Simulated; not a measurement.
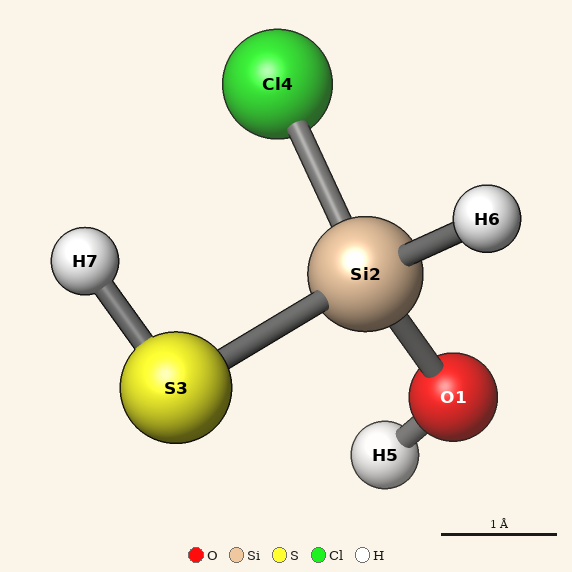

The view is orthographic, and the bar gives the scale. Computed geometry: PBE-D4/def2-SVP optimisation. No frequency run is at hand to confirm it as a minimum.

Write Cartesian coordinates in Å in the frame of the picture: x to the right, y up, z towards the viewer, origin at the mean of the atomic positions.

```xyz
7
ClH3OSSi
O    1.18  -0.88  -0.90
Si   0.41   0.20   0.12
S   -1.24  -0.79   1.08
Cl  -0.36   1.86  -0.89
H    0.58  -1.38  -1.48
H    1.47   0.68   1.04
H   -2.04   0.31   1.03
```

Time and hardware: the run behind this (7 atoms in its input) took 16 s (wall time) on 2 threads of Arm Neoverse V1. The host was shared, so the time is rough. The program was a development build.
